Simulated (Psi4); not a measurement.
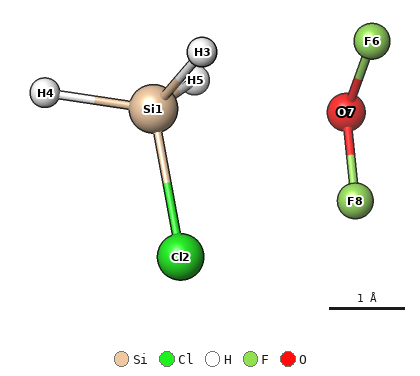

Fig. 1: The structure as given in the input (ball-and-stick view, seen at a tilt; atoms are numbered from 1 in the order of the input). Bond lengths as drawn: Cl–Si 2.05 Å, F–O 1.37 Å and H–Si 1.48 Å.

**SiH₃ClOF₂: interaction calculation (part 1 of 2)**

The run: interaction calculation of SiH₃ClOF₂, SMILES [SiH3]Cl.FOF. Method and program: SAPT0/cc-pVDZ, RHF (Psi4 1.11).

**The input (job.in)**
```
memory 1600 mb

molecule {
  0 1
  Si    -0.121980     0.033300    -0.022600
  Cl     1.828320    -0.498800     0.338200
  H     -0.960880    -0.473600     1.087400
  H     -0.544680    -0.571000    -1.306600
  H     -0.200780     1.510100    -0.096400
  --
  0 1
  F     -0.516770     1.922740     2.437880
  O      0.523650     2.365910     1.672360
  F      1.597240     1.592270     2.012750
  symmetry c1
  no_reorient
  no_com
}

set basis cc-pVDZ
set scf_type df
set freeze_core true

energy("sapt0")
```

Run as:
```bash
psi4 -i job.in -o job.out -n 1
```

**The program's output**
```
Psi4 1.11 release

   => Loading Basis Set <=

    Name: CC-PVDZ
    Role: ORBITAL
    Keyword: BASIS

   => Loading Basis Set <=

    Name: CC-PVDZ
    Role: ORBITAL
    Keyword: BASIS

  //>>>>>>>>>>>>>>>>>>>>>>>>>>>>>>>>>>>//
  //              Dimer HF             //
  //<<<<<<<<<<<<<<<<<<<<<<<<<<<<<<<<<<<//

   => Loading Basis Set <=

    Name: CC-PVDZ
    Role: ORBITAL
    Keyword: BASIS

         ---------------------------------------------------------
                                   SCF
                              RHF Reference
                        1 Threads,   1525 MiB Core
         ---------------------------------------------------------

  ==> Geometry <==

    Molecular point group: c1
    Full point group: C1

    Geometry (in Angstrom), charge = 0, multiplicity = 1:

       Center              X                  Y                   Z               Mass
    ------------   -----------------  -----------------  -----------------  -----------------
         SI          -0.121980000000     0.033300000000    -0.022600000000    27.976926534650
         CL           1.828320000000    -0.498800000000     0.338200000000    34.968852682000
         H           -0.960880000000    -0.473600000000     1.087400000000     1.007825032230
         H           -0.544680000000    -0.571000000000    -1.306600000000     1.007825032230
         H           -0.200780000000     1.510100000000    -0.096400000000     1.007825032230
         F           -0.516770000000     1.922740000000     2.437880000000    18.998403162730
         O            0.523650000000     2.365910000000     1.672360000000    15.994914619570
         F            1.597240000000     1.592270000000     2.012750000000    18.998403162730

  Running in c1 symmetry.

  Rotational constants: A =      0.09161  B =      0.03607  C =      0.02703 [cm^-1]
  Rotational constants: A =   2746.45054  B =   1081.20427  C =    810.27472 [MHz]
  Nuclear repulsion =  309.377237860530499

  Charge       = 0
  Multiplicity = 1
  Electrons    = 60
  Nalpha       = 30
  Nbeta        = 30

  ==> Algorithm <==

  SCF Algorithm Type is DF.
  DIIS enabled.
  MOM disabled.
  Fractional occupation disabled.
  Guess Type is SAD.
  Energy threshold   = 1.00e-08
  Density threshold  = 1.00e-08
  Integral threshold = 1.00e-12

  ==> Primary Basis <==

  Basis Set: CC-PVDZ
    Blend: CC-PVDZ
    Number of shells: 43
    Number of basis functions: 93
    Number of Cartesian functions: 98
    Spherical Harmonics?: true
    Max angular momentum: 2

   => Loading Basis Set <=

    Name: (CC-PVDZ AUX)
    Role: JKFIT
    Keyword: DF_BASIS_SCF

  ==> Integral Setup <==

  DFHelper Memory: AOs need 0.035 GiB; user supplied 1.118 GiB.
  SCF_SUBTYPE=INCORE selected. In-core MEM_DF algorithm will be used.
  Using in-core AOs.

  ==> MemDFJK: Density-Fitted J/K Matrices <==

    J tasked:                   Yes
    K tasked:                   Yes
    wK tasked:                   No
    Memory [MiB]:              1144
    Algorithm:                 Core
    Schwarz Cutoff:           1E-12
    Mask sparsity (%):       1.6187
    Fitting Condition:        1E-10

   => Auxiliary Basis Set <=

  Basis Set: (CC-PVDZ AUX)
    Blend: CC-PVDZ-JKFIT
    Number of shells: 171
    Number of basis functions: 503
    Number of Cartesian functions: 578
    Spherical Harmonics?: true
    Max angular momentum: 3

  Minimum eigenvalue in the overlap matrix is 1.1905957293E-02.
  Reciprocal condition number of the overlap matrix is 3.0501438224E-03.
    Using symmetric orthogonalization.

  ==> Pre-Iterations <==

  SCF Guess: Superposition of Atomic Densities via on-the-fly atomic UHF (no occupation information).

   -------------------------
    Irrep   Nso     Nmo
   -------------------------
     A         93      93
   -------------------------
    Total      93      93
   -------------------------

  ==> Iterations <==

                           Total Energy        Delta E     RMS |[F,P]|

   @DF-RHF iter SAD: -1022.67584650575839   -1.02268e+03   0.00000e+00
   @DF-RHF iter   1: -1023.56004632083693   -8.84200e-01   5.28914e-03 DIIS/ADIIS
   @DF-RHF iter   2: -1023.63608130826390   -7.60350e-02   3.22501e-03 DIIS/ADIIS
   @DF-RHF iter   3: -1023.66484717400226   -2.87659e-02   7.15490e-04 DIIS/ADIIS
   @DF-RHF iter   4: -1023.66700021983968   -2.15305e-03   2.10736e-04 DIIS/ADIIS
   @DF-RHF iter   5: -1023.66727566765599   -2.75448e-04   4.19115e-05 DIIS
   @DF-RHF iter   6: -1023.66729052046014   -1.48528e-05   1.34902e-05 DIIS
   @DF-RHF iter   7: -1023.66729239941208   -1.87895e-06   3.82630e-06 DIIS
   @DF-RHF iter   8: -1023.66729254503093   -1.45619e-07   1.24432e-06 DIIS
   @DF-RHF iter   9: -1023.66729255728558   -1.22546e-08   4.52716e-07 DIIS
   @DF-RHF iter  10: -1023.66729255953305   -2.24748e-09   2.15525e-07 DIIS
   @DF-RHF iter  11: -1023.66729256035796   -8.24912e-10   9.89440e-08 DIIS
   @DF-RHF iter  12: -1023.66729256058193   -2.23963e-10   4.00047e-08 DIIS
   @DF-RHF iter  13: -1023.66729256061967   -3.77440e-11   1.08924e-08 DIIS
   @DF-RHF iter  14: -1023.66729256062138   -1.70530e-12   3.89620e-09 DIIS
  Energy and wave function converged.

  ==> Post-Iterations <==

    Orbital Energies [Eh]
    ---------------------

    Doubly Occupied:

       1A   -104.815563     2A    -68.825039     3A    -26.415415
       4A    -26.411963     5A    -20.818363     6A    -10.545450
       7A     -8.012512     8A     -8.009909     9A     -8.009895
      10A     -6.171846    11A     -4.278789    12A     -4.277271
      13A     -4.277016    14A     -1.795909    15A     -1.664229
      16A     -1.289576    17A     -1.095636    18A     -0.849971
      19A     -0.826120    20A     -0.823578    21A     -0.739905
      22A     -0.726124    23A     -0.691009    24A     -0.657806
      25A     -0.587140    26A     -0.523966    27A     -0.523183
      28A     -0.516513    29A     -0.444607    30A     -0.439728

    Virtual:

      31A      0.135117    32A      0.147483    33A      0.184453
      34A      0.194578    35A      0.205139    36A      0.221794
      37A      0.404105    38A      0.424900    39A      0.434510
      40A      0.477819    41A      0.483519    42A      0.496041
      43A      0.585906    44A      0.593168    45A      0.630414
      46A      0.745528    47A      0.806928    48A      0.815566
      49A      0.950149    50A      0.965969    51A      0.988539
      52A      1.068622    53A      1.078522    54A      1.089250
      55A      1.101501    56A      1.127405    57A      1.148045
      58A      1.165475    59A      1.193182    60A      1.326327
      61A      1.387006    62A      1.457404    63A      1.500668
      64A      1.518699    65A      1.529079    66A      1.583711
      67A      1.653307    68A      1.662951    69A      1.698419
      70A      1.783167    71A      1.837316    72A      1.921697
      73A      1.962679    74A      2.124289    75A      2.247955
      76A      2.261400    77A      2.332893    78A      2.352376
      79A      2.694476    80A      2.726243    81A      2.761317
      82A      2.920376    83A      2.993317    84A      3.894898
      85A      3.899372    86A      3.903659    87A      3.909234
      88A      3.937039    89A      4.057606    90A      4.092415
      91A      4.199174    92A      4.740042    93A      4.812290

    Final Occupation by Irrep:
              A
    DOCC [    30 ]
    NA   [    30 ]
    NB   [    30 ]

  @DF-RHF Final Energy: -1023.66729256062138

   => Energetics <=

    Nuclear Repulsion Energy =            309.3772378605304993
    One-Electron Energy =               -2035.9610022939764349
    Two-Electron Energy =                 702.9164718728246726
    Total Energy =                      -1023.6672925606213767

Computation Completed

Properties will be evaluated at   0.000000,   0.000000,   0.000000 [a0]

Properties computed using the SCF density matrix

 Multipole Moments:

 ------------------------------------------------------------------------------------
     Multipole            Electronic (a.u.)      Nuclear  (a.u.)        Total (a.u.)
 ------------------------------------------------------------------------------------

 L = 1.  Multiply by 2.5417464519 to convert [e a0] to [Debye]
 Dipole X            :        -79.1345070           78.5763430           -0.5581640
 Dipole Y            :        -80.8951863           81.2855677            0.3903814
 Dipole Z            :       -110.7151386          110.6471496           -0.0679890
 Magnitude           :                                                    0.6845197

 ------------------------------------------------------------------------------------

	total time  =          1 seconds =       0.02 minutes

  //>>>>>>>>>>>>>>>>>>>>>>>>>>>>>>>>>>>//
  //            Monomer A HF           //
  //<<<<<<<<<<<<<<<<<<<<<<<<<<<<<<<<<<<//

  ==> Geometry <==

    Molecular point group: c1
    Full point group: C1

    Geometry (in Angstrom), charge = 0, multiplicity = 1:

       Center              X                  Y                   Z               Mass
    ------------   -----------------  -----------------  -----------------  -----------------
         SI          -0.121980000000     0.033300000000    -0.022600000000    27.976926534650
         CL           1.828320000000    -0.498800000000     0.338200000000    34.968852682000
         H           -0.960880000000    -0.473600000000     1.087400000000     1.007825032230
         H           -0.544680000000    -0.571000000000    -1.306600000000     1.007825032230
         H           -0.200780000000     1.510100000000    -0.096400000000     1.007825032230
      Gh(F)          -0.516770000000     1.922740000000     2.437880000000    18.998403162730
      Gh(O)           0.523650000000     2.365910000000     1.672360000000    15.994914619570
      Gh(F)           1.597240000000     1.592270000000     2.012750000000    18.998403162730

  Running in c1 symmetry.

  Rotational constants: A =      0.09161  B =      0.03607  C =      0.02703 [cm^-1]
  Rotational constants: A =   2746.45054  B =   1081.20427  C =    810.27472 [MHz]
  Nuclear repulsion =   86.337218216617615

  Charge       = 0
  Multiplicity = 1
  Electrons    = 34
  Nalpha       = 17
  Nbeta        = 17

  ==> Iterations <==

                           Total Energy        Delta E     RMS |[F,P]|

   @DF-RHF iter SAD:  -749.83103504302653   -7.49831e+02   0.00000e+00
   @DF-RHF iter   1:  -750.20079489711566   -3.69760e-01   1.50920e-03 DIIS/ADIIS
   @DF-RHF iter   2:  -750.21968063688166   -1.88857e-02   4.87834e-04 DIIS/ADIIS
   @DF-RHF iter   3:  -750.22166630726417   -1.98567e-03   1.63181e-04 DIIS/ADIIS
   @DF-RHF iter   4:  -750.22195838136372   -2.92074e-04   1.75699e-05 DIIS
   @DF-RHF iter   5:  -750.22196251292451   -4.13156e-06   2.78826e-06 DIIS
   @DF-RHF iter   6:  -750.22196258591271   -7.29882e-08   6.46861e-07 DIIS
   @DF-RHF iter   7:  -750.22196258909162   -3.17891e-09   1.28047e-07 DIIS
   @DF-RHF iter   8:  -750.22196258928955   -1.97929e-10   2.81081e-08 DIIS
   @DF-RHF iter   9:  -750.22196258930160   -1.20508e-11   5.60440e-09 DIIS
  Energy and wave function converged.

  ==> Post-Iterations <==

    Final Occupation by Irrep:
              A
    DOCC [    17 ]
    NA   [    17 ]
    NB   [    17 ]

  @DF-RHF Final Energy:  -750.22196258930160

   => Energetics <=

    Nuclear Repulsion Energy =             86.3372182166176145
    One-Electron Energy =               -1209.8836723171893937
    Two-Electron Energy =                 373.3244915112701392
    Total Energy =                       -750.2219625893015973

Computation Completed

Properties will be evaluated at   0.000000,   0.000000,   0.000000 [a0]

Properties computed using the SCF density matrix

 Multipole Moments:

 ------------------------------------------------------------------------------------
     Multipole            Electronic (a.u.)      Nuclear  (a.u.)        Total (a.u.)
 ------------------------------------------------------------------------------------
```

The Psi4 run behind this (8 atoms in its input) took 6 s of wall time on one thread of Intel Xeon 6975P-C (Granite Rapids). The host was shared with other jobs.
